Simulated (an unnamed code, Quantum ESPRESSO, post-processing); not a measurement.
# BaS(001): dielectric constant from slabs in a field, part 3 of 6

Aim: the dielectric constant along the normal from slabs of two thicknesses in a field, starting with BaS(001), 5 layers.

Quantum ESPRESSO 7.5; plane-wave DFT, PBE, PseudoDojo norm-conserving pseudopotentials; geometry by the unnamed code with PAW datasets.

So far. Step 3 (SCF with pw.x, 5 layers: no field): The run needed 15 iterations to bring the estimated error under 1e-10 Ry; the largest force on any atom, held or free, is 0.02 eV/Å. Step 4 (Potential by pp.x, 5 layers): The vacuum is flat to 0.2 meV/Å, so its level is well defined. Inside the slab the curve depends on the local part of the pseudopotentials; only the vacuum level has a meaning of its own.

**5. Self-consistent run, 5 layers: field 0.1 V/Å**

With the ions clamped, only the electrons screen the field of 0.1 V/Å.

File n5.f1.in:

```
&control
  prefix = 'n5.f1'
  outdir = './out'
  pseudo_dir = './pseudo'
  calculation = 'scf'
  tprnfor = .true.
  tefield = .true.
  dipfield = .true.
/
&system
  ibrav = 0
  nat = 10
  ntyp = 2
  ecutwfc = 40
  ecutrho = 160
  occupations = 'fixed'
  edir = 3
  emaxpos = 0.97
  eopreg = 0.04
  eamp = 0.00194469
/
&electrons
  conv_thr = 1e-10
  mixing_beta = 0.5
  electron_maxstep = 120
/
ATOMIC_SPECIES
  Ba  137.3270  Ba.dojo-sr-pbe-0.4.1-standard.upf
  S   32.0600  S.dojo-sr-pbe-0.4.1-standard.upf
CELL_PARAMETERS angstrom
  4.56083873870000 0.00000000000000 0.00000000000000
  0.00000000000000 4.56083873870000 0.00000000000000
  0.00000000000000 0.00000000000000 28.90000000000000
ATOMIC_POSITIONS crystal
  Ba  -0.000000000000 0.000000000000 0.280164965952
  S   0.500000000000 0.500000000000 0.279807064670
  Ba  0.500000000000 0.500000000000 0.388672194954
  S   -0.000000000000 0.000000000000 0.388408352514
  Ba  0.000000000000 0.000000000000 0.499999995996
  S   0.500000000000 0.500000000000 0.500000002911
  Ba  0.500000000000 0.500000000000 0.611327799255
  S   0.000000000000 0.000000000000 0.611591653419
  Ba  0.000000000000 0.000000000000 0.719835029236
  S   0.500000000000 0.500000000000 0.720192941093
K_POINTS automatic
  4 4 1 0 0 0
```

Run with:

```sh
$ OMP_NUM_THREADS=1 mpirun -n 8 pw.x -nk 1 -in n5.f1.in > n5.f1.out
```

What it wrote:

```text
[banner, memory and clock lines left out]
Program PWSCF v.7.5 starts
[citation notice left out]

[...]
bravais-lattice index     =            0
     lattice parameter (alat)  =       8.6187  a.u.
     unit-cell volume          =    4056.8026 (a.u.)^3
     number of atoms/cell      =           10
     number of atomic types    =            2
     number of electrons       =        80.00
     number of Kohn-Sham states=           40
     kinetic-energy cutoff     =      40.0000  Ry
     charge density cutoff     =     160.0000  Ry
     scf convergence threshold =      1.0E-10
     mixing beta               =       0.5000
     number of iterations used =            8  plain     mixing
     Exchange-correlation= PBE
                           (   1   4   3   4   0   0   0)

[...]
PseudoPot. # 1 for Ba read from file:
     ./pseudo/Ba.dojo-sr-pbe-0.4.1-standard.upf
     Pseudo is Norm-conserving + core correction, Zval = 10.0
     Generated using ONCVPSP code by D. R. Hamann
     Using radial grid of 1958 points,  6 beta functions with:
                l(1) =   0
                l(2) =   0
                l(3) =   1
                l(4) =   1
                l(5) =   2
                l(6) =   2

     PseudoPot. # 2 for S  read from file:
     ./pseudo/S.dojo-sr-pbe-0.4.1-standard.upf
     Pseudo is Norm-conserving + core correction, Zval =  6.0
     Generated using ONCVPSP code by D. R. Hamann
     Using radial grid of 1146 points,  6 beta functions with:
                l(1) =   0
                l(2) =   0
                l(3) =   1
                l(4) =   1
                l(5) =   2
                l(6) =   2

     atomic species   valence    mass     pseudopotential
     Ba               10.00   137.32700     Ba( 1.00)
     S                 6.00    32.06000     S ( 1.00)

     No symmetry found

[...]
number of k points=    10
[...]
Dense  grid:   138903 G-vectors     FFT dimensions: (  36,  36, 225)

     Initial potential from superposition of free atoms

     starting charge      79.9171, renormalised to      80.0000

     negative rho (up, down):  8.954E-05 0.000E+00

     Adding external electric field

     Computed dipole along edir(3) :
        Dipole                0.0000 Ry au,          0.0000 Debye
        Dipole field          0.0000 Ry au,

        E field amplitude [Ha a.u.]:  1.9447E-03
        Potential amp.        0.2039 Ry
        Total length         52.4286 bohr

     Starting wfcs are   45 randomized atomic wfcs

     Self-consistent Calculation

     iteration #  1     ecut=    40.00 Ry     beta= 0.50
     Davidson diagonalization with overlap
     ethr =  1.00E-02,  avg # of iterations =  2.0

     negative rho (up, down):  4.322E-07 0.000E+00

     Adding external electric field

     Computed dipole along edir(3) :
        Dipole                0.3202 Ry au,          0.8138 Debye
        Dipole field          0.0010 Ry au,

        E field amplitude [Ha a.u.]:  1.9447E-03
        Potential amp.        0.0999 Ry
        Total length         52.4286 bohr

     total energy              =    -392.28802809 Ry
     estimated scf accuracy    <       1.16182137 Ry

     iteration #  2     ecut=    40.00 Ry     beta= 0.50
[...]
Dipole                0.2415 Ry au,          0.6138 Debye
[...]
E field amplitude [Ha a.u.]:  1.9447E-03
[...]
total energy              =    -392.72157926 Ry
     estimated scf accuracy    <       0.22634513 Ry

     iteration #  3     ecut=    40.00 Ry     beta= 0.50
[...]
Dipole                0.3590 Ry au,          0.9125 Debye
[...]
E field amplitude [Ha a.u.]:  1.9447E-03
[...]
total energy              =    -392.74382836 Ry
     estimated scf accuracy    <       0.02447611 Ry

     iteration #  4     ecut=    40.00 Ry     beta= 0.50
[...]
Dipole                0.2739 Ry au,          0.6961 Debye
[...]
E field amplitude [Ha a.u.]:  1.9447E-03
[...]
total energy              =    -392.75623914 Ry
     estimated scf accuracy    <       0.02303266 Ry

     iteration #  5     ecut=    40.00 Ry     beta= 0.50
[...]
Dipole                0.2984 Ry au,          0.7585 Debye
[...]
E field amplitude [Ha a.u.]:  1.9447E-03
[...]
total energy              =    -392.75364024 Ry
     estimated scf accuracy    <       0.00983028 Ry

     iteration #  6     ecut=    40.00 Ry     beta= 0.50
[...]
Dipole                0.2730 Ry au,          0.6938 Debye
[...]
E field amplitude [Ha a.u.]:  1.9447E-03
[...]
total energy              =    -392.75460823 Ry
     estimated scf accuracy    <       0.00078212 Ry

[...]
iteration # 13     ecut=    40.00 Ry     beta= 0.50
[...]
Dipole                0.2873 Ry au,          0.7302 Debye
[...]
E field amplitude [Ha a.u.]:  1.9447E-03
[...]
total energy              =    -392.75505608 Ry
     estimated scf accuracy    <          9.0E-09 Ry

     iteration # 14     ecut=    40.00 Ry     beta= 0.50
[...]
Dipole                0.2872 Ry au,          0.7300 Debye
[...]
E field amplitude [Ha a.u.]:  1.9447E-03
[...]
total energy              =    -392.75505609 Ry
     estimated scf accuracy    <          6.6E-10 Ry

     iteration # 15     ecut=    40.00 Ry     beta= 0.50
[...]
Dipole                0.2872 Ry au,          0.7301 Debye
[...]
E field amplitude [Ha a.u.]:  1.9447E-03
[...]
total energy              =    -392.75505610 Ry
     estimated scf accuracy    <          4.0E-10 Ry

     iteration # 16     ecut=    40.00 Ry     beta= 0.50
[...]
Dipole                0.2873 Ry au,          0.7301 Debye
[...]
E field amplitude [Ha a.u.]:  1.9447E-03
[...]
End of self-consistent calculation

          k = 0.0000 0.0000 0.0000 ( 17429 PWs)   bands (ev):

   -25.3012 -25.0607 -24.9729 -24.8897 -24.7546 -10.7795 -10.5759 -10.4719
   -10.3848 -10.3848 -10.3508 -10.1566 -10.1566 -10.1391 -10.1391 -10.0788
   -10.0394 -10.0394  -9.9100  -9.9100  -8.9726  -8.9027  -8.6909  -8.6104
    -8.3821   0.0967   0.2025   0.5586   0.8186   0.9565   0.9565   1.0494
     1.0494   1.1197   1.1197   1.1637   1.2458   1.2458   1.4906   1.4906

          k = 0.0000 0.2500 0.0000 ( 17329 PWs)   bands (ev):

   -25.2948 -25.0542 -24.9650 -24.8842 -24.7487 -10.8915 -10.8064 -10.7053
   -10.6558 -10.5199 -10.4454 -10.3580 -10.2555 -10.1343 -10.1210 -10.1104
   -10.0353 -10.0250  -9.9625  -9.8945  -8.5301  -8.5011  -8.3269  -8.2860
    -8.0633  -0.1161  -0.0839   0.2045   0.2941   0.4023   0.4708   0.4999
     0.5299   0.5887   0.6419   0.7324   0.7467   0.8212   0.9943   1.0972

[...]
highest occupied level (ev):     1.4906

!    total energy              =    -392.75505610 Ry
     estimated scf accuracy    <          5.9E-11 Ry

     The total energy is the sum of the following terms:
     one-electron contribution =   -2083.94011856 Ry
     hartree contribution      =    1060.28988009 Ry
     xc contribution           =     -98.83872980 Ry
     ewald contribution        =     729.73477382 Ry
     electric field correction =      -0.00086165 Ry

     convergence has been achieved in  16 iterations

     Forces acting on atoms (cartesian axes, Ry/au):

     atom    1 type  1   force =    -0.00000001    0.00000001    0.00131852
     atom    2 type  2   force =     0.00000004    0.00000002   -0.00291051
     atom    3 type  1   force =    -0.00000002    0.00000000    0.00217446
     atom    4 type  2   force =     0.00000001   -0.00000002   -0.00192941
     atom    5 type  1   force =    -0.00000001    0.00000000    0.00212488
     atom    6 type  2   force =    -0.00000002    0.00000000   -0.00211480
     atom    7 type  1   force =     0.00000000    0.00000000    0.00191623
     atom    8 type  2   force =     0.00000002   -0.00000001   -0.00221379
     atom    9 type  1   force =    -0.00000002   -0.00000001    0.00279897
     atom   10 type  2   force =     0.00000001    0.00000000   -0.00116454

     Total force =     0.006739     Total SCF correction =     0.000027

[...]
```

Read from the output:

| Property | Result |
| --- | --- |
| free energy | -5343.7048 eV |
| dipole along the normal | 0.1520 e·Å |
| valence top, on the run's zero | 1.491 eV |

**6. Electrostatic potential, 5 layers**

File n5.f1.pot.in:

```
&inputpp
  prefix = 'n5.f1'
  outdir = './out'
  filplot = 'n5.f1.pot.dat'
  plot_num = 11
/
```

Run with:

```sh
$ OMP_NUM_THREADS=1 mpirun -n 8 pp.x -in n5.f1.pot.in > n5.f1.pot.out
```

Numbers from this step:

* slope of the potential above: 0.1002 eV/Å
* upper vacuum line continued to the top atoms, over the valence top: 4.078 eV
* slope of the potential below: 0.09977 eV/Å
* lower vacuum line continued to the bottom atoms, over the valence top: 4.127 eV

The slope in the vacuum is 0.100 eV/Å for an applied 0.10 V/Å, as it should be.

Each curve counts from the valence top of its own run.

The potential energy (potential at 0.0 V/Å) oscillates, so the rows of the table below give means over windows of 3.21 Å about each position, cut where the curve ends. Its maxima inside the range that stand out by 2 % of the span (Å: eV): 9.6: 3.14, 12.8: 3.14, 16.1: 3.14, 19.3: 3.14. Its minima: 8.1: -15.4, 11.2: -15.4, 14.5: -15.4, 17.7: -15.4, 20.8: -15.4.

The runs together. The potential energy by z; means over each step:

| z (Å) | potential at 0.0 V/Å (eV) | potential at 0.1 V/Å (eV) |
| --- | --- | --- |
| 1.60 | 4.22 | 3.50 |
| 4.81 | 4.16 | 3.73 |
| 8.02 | -3.57 | -3.81 |
| 11.23 | -3.67 | -3.85 |
| 14.44 | -3.70 | -3.82 |
| 17.65 | -3.67 | -3.72 |
| 20.86 | -3.57 | -3.56 |
| 24.07 | 4.15 | 4.34 |
| 27.28 | 4.22 | 4.60 |

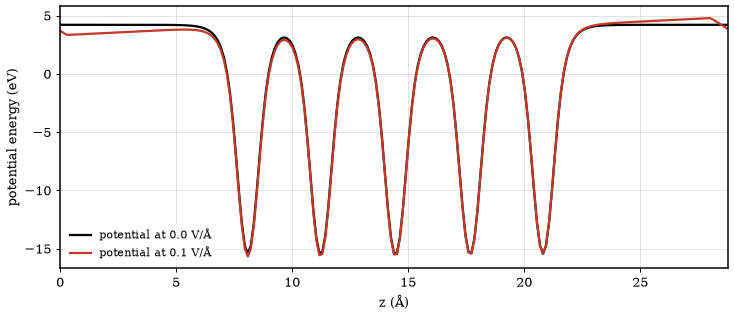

Potential energy, plotted against z.

**7. Clamped-ion dielectric constant from the field inside the slab, 5 layers**

Numbers from this step:

| Quantity | Value |
| --- | --- |
| change of slope in the vacuum | 0.09994 eV/Å |
| polarisability a cell | 21.90 Å³ |
| sheet polarisability 4πα/A | 13.23 Å |
| change of slope inside | 0.02093 eV/Å |
| dielectric constant | 4.776 |

Running mean over one layer period, set to zero at the slab's centre. Change of the potential energy, second field less first against z:

| z (Å) | change of the potential energy, second field less first (eV) |
| --- | --- |
| 0 | -0.137 |
| 2 | -0.581 |
| 4 | -0.382 |
| 6 | -0.207 |
| 8 | -0.125 |
| 10 | -0.0889 |
| 12 | -0.0500 |
| 14 | -0.00806 |
| 16 | 0.0338 |
| 18 | 0.0752 |
| 20 | 0.111 |
| 22 | 0.162 |
| 24 | 0.302 |
| 26 | 0.497 |
| 28 | 0.210 |

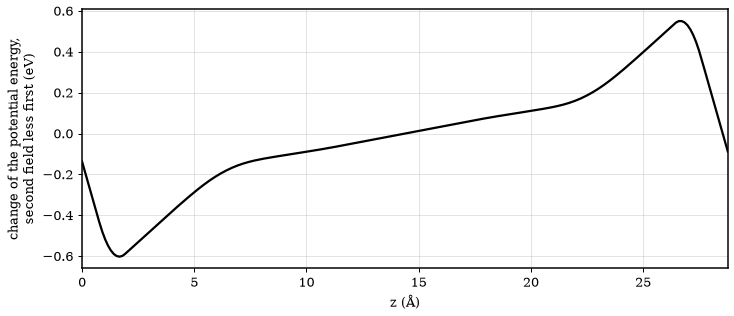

Change of the potential energy, second field less first against z.

ε = 0.0999 / 0.0209 = 4.78.

[end of part 3 of 6]

[Logs are printed without paths, hosts, clocks, repeated set-up lines and the standing remarks that a program may print on its own settings, such as how far it seeks lower states.]

[Hosts, paths, dates, database ids (printed as entryN), source tags and the programs' standing remarks are cut or masked in the printed files.]

[Maps of the electrostatic potential energy from the unnamed code leave out the sawtooth potential of an applied field or a dipole correction, so their vacuum need not be flat; planar profiles and work functions include it.]
